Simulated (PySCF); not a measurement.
# NMR shielding calculation of C6H11F2NSi

The run: NMR shielding calculation of C6H11F2NSi. Method and program: GIAO PBE0/pcSseg-1 NMR shielding, non-relativistic, gas phase (PySCF 2.14.0).

The geometry comes from this level: GFN2-xTB. It belongs to a series of runs on one base structure; here: H on C replaced by CHF2. Figures and captions count atoms from 1; the log counts them from 0 in places.

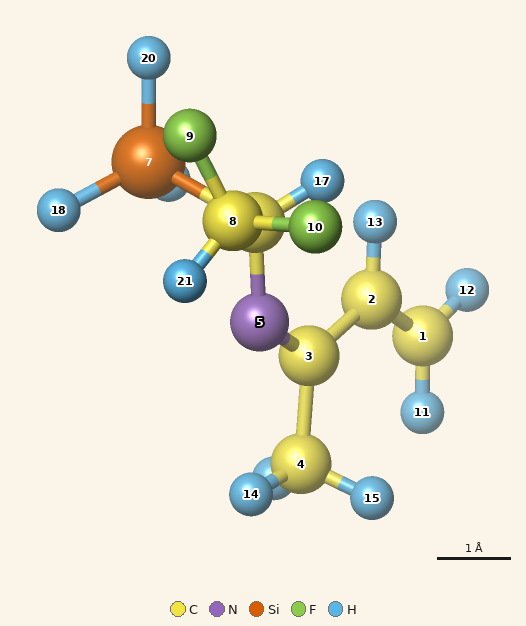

The structure as given in the input (ball-and-stick view, seen at a tilt; atoms are numbered from 1 in the order of the input).

Input file:
```
{"job": {"kind": "nmr", "xc": "PBE0", "basis": "pcSseg-1"}, "charge": 0, "multiplicity": 1}
C     -2.670610    -0.051043     1.623159
C     -1.463353     0.173848     1.115803
C     -1.025774    -0.222236    -0.222644
C     -2.004457    -0.941843    -1.103090
N      0.125814    -0.016874    -0.723912
C      1.210140     0.624194    -0.070067
Si     2.242676    -0.722103     0.849404
C      2.067983     1.251584    -1.148178
F      3.354277     1.423247    -0.732574
F      1.632604     2.493223    -1.481002
H     -3.447814    -0.554259     1.074347
H     -2.926184     0.265928     2.620807
H     -0.728389     0.682472     1.725572
H     -1.522880    -1.182991    -2.045608
H     -2.871297    -0.312845    -1.296134
H     -2.340432    -1.859797    -0.624972
H      0.922753     1.419193     0.631858
H      2.776098    -1.632958    -0.158371
H      1.287088    -1.408205     1.721528
H      3.290010    -0.056262     1.616209
H      2.082826     0.644670    -2.063200
```

The first line tells a small driver script what to run in PySCF; the rest is the geometry in Å.

Run on 1 CPU thread, shared host.

Run as:
```bash
OMP_NUM_THREADS=1 python <driver script> task.json out
```

The program's output:
```
coarse grid: 18200 points
cycle   1  E = -778.2533324512  dE =  1.219e+00  |g| = 7.323e-01  |ddm| = 4.127e+00
cycle   2  E = -778.1916265440  dE =  6.171e-02  |g| = 9.934e-01  |ddm| = 1.209e+00
cycle   3  E = -778.3513470430  dE = -1.597e-01  |g| = 8.821e-02  |ddm| = 6.762e-01
cycle   4  E = -778.3524870570  dE = -1.140e-03  |g| = 4.633e-02  |ddm| = 8.931e-02
cycle   5  E = -778.3528885413  dE = -4.015e-04  |g| = 2.109e-02  |ddm| = 5.977e-02
cycle   6  E = -778.3529837056  dE = -9.516e-05  |g| = 3.927e-03  |ddm| = 2.299e-02
cycle   7  E = -778.3529869325  dE = -3.227e-06  |g| = 6.817e-04  |ddm| = 3.856e-03
final grid: 172472 points
cycle   8  E = -778.4243517593  dE = -6.078e-05  |g| = 8.768e-03  |ddm| = 3.921e-02
cycle   9  E = -778.4243420544  dE =  9.705e-06  |g| = 1.144e-02  |ddm| = 1.863e-02
cycle  10  E = -778.4243691572  dE = -2.710e-05  |g| = 2.124e-03  |ddm| = 1.110e-02
cycle  11  E = -778.4243701055  dE = -9.483e-07  |g| = 5.915e-04  |ddm| = 2.260e-03
cycle  12  E = -778.4243701774  dE = -7.186e-08  |g| = 1.941e-04  |ddm| = 6.450e-04
cycle  13  E = -778.4243701835  dE = -6.163e-09  |g| = 3.722e-05  |ddm| = 1.596e-04
cycle  14  E = -778.4243701838  dE = -2.528e-10  |g| = 1.377e-05  |ddm| = 4.379e-05
```

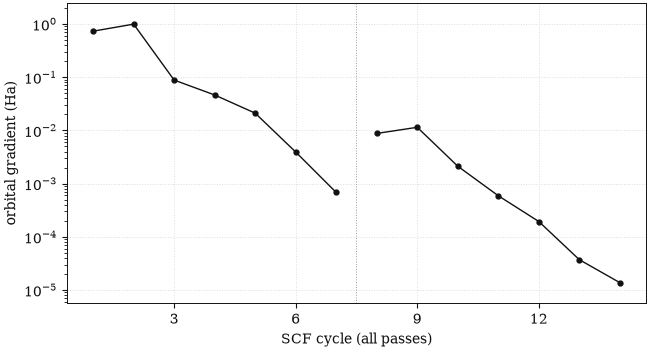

Convergence of the self-consistent field: orbital gradient against the SCF cycle. The dotted line marks the change from a coarse to the final integration grid. The first 7 cycles use a coarse grid, the final grid takes over at cycle 8, and the field converges after 14 cycles in all.

```
converged SCF energy = -778.4243701838

GIAO shielding tensors (ppm)
atom      isotropic    diamagn.    paramagn.     s11        s22        s33       span
  0 C       56.159     254.205    -198.045    -56.090     55.289    169.278    225.368
  1 C       54.009     259.073    -205.065    -61.823     56.509    167.340    229.163
  2 C       20.891     256.890    -235.999    -72.925      6.966    128.631    201.556
  3 C      159.916     250.128     -90.213    143.121    150.144    186.484     43.363
  4 N      -96.171     334.488    -430.658   -392.893   -114.239    218.620    611.514
  5 C      129.274     253.063    -123.789    107.522    135.178    145.121     37.599
  6 Si     418.608     881.212    -462.604    378.859    425.124    451.840     72.981
  7 C       58.024     243.339    -185.315     44.354     61.442     68.275     23.921
  8 F      305.908     470.289    -164.382    196.442    334.559    386.722    190.280
  9 F      296.183     472.228    -176.045    211.388    323.155    354.005    142.617
 10 H       25.762      31.459      -5.697     22.879     24.571     29.836      6.956
 11 H       25.720      28.915      -3.196     23.526     24.728     28.905      5.379
 12 H       24.896      35.335     -10.440     21.405     22.260     31.022      9.617
 13 H       29.503      30.827      -1.324     25.556     29.188     33.765      8.209
 14 H       29.440      30.286      -0.846     26.000     28.141     34.179      8.179
 15 H       29.430      30.937      -1.507     26.150     28.293     33.848      7.698
 16 H       27.335      33.556      -6.221     24.623     28.457     28.925      4.303
 17 H       27.802      29.982      -2.179     25.055     26.097     32.255      7.200
 18 H       28.361      30.846      -2.485     24.326     28.210     32.547      8.222
 19 H       27.588      29.524      -1.936     23.886     26.052     32.826      8.940
 20 H       25.031      29.778      -4.747     23.217     24.663     27.215      3.998
```

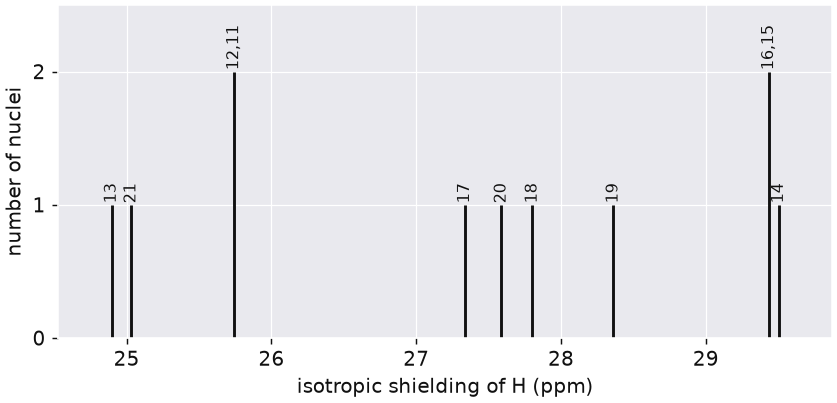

Isotropic shieldings of the hydrogen nuclei in this fixed geometry, labelled by atom number; shielding grows to the right, so chemical shift grows to the left. The least shielded is H13 (24.9 ppm), the most shielded H14 (29.5 ppm).

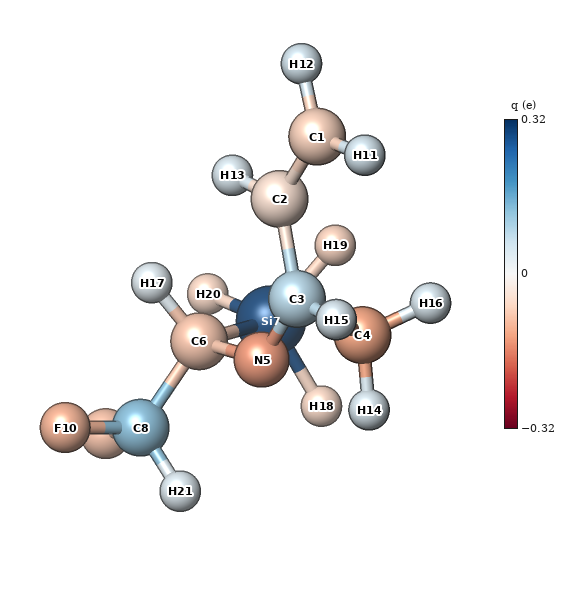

Hirshfeld charges, as the colour of each atom (ball-and-stick view, seen at an oblique angle; atoms are numbered from 1 in the order of the input). By element: C −0.12 to +0.14, N −0.14, Si +0.31, F −0.11 to −0.10 and H −0.08 to +0.06 e.

Summary:

```tsv
quantity	value
outcome	converged
total energy	−778.424370 hartree
HOMO	−7.38 eV
LUMO	−1.62 eV
dipole moment	3.39 D
isotropic shielding, C	20.9 to 159.9 ppm
isotropic shielding, N	−96.2 ppm
isotropic shielding, Si	418.6 ppm
isotropic shielding, F	296.2 to 305.9 ppm
isotropic shielding, H	24.9 to 29.5 ppm
wall time	51 s
peak memory	1.1 GiB
```

Hardware used: one thread of Arm Neoverse V2. The machine was shared with other jobs.
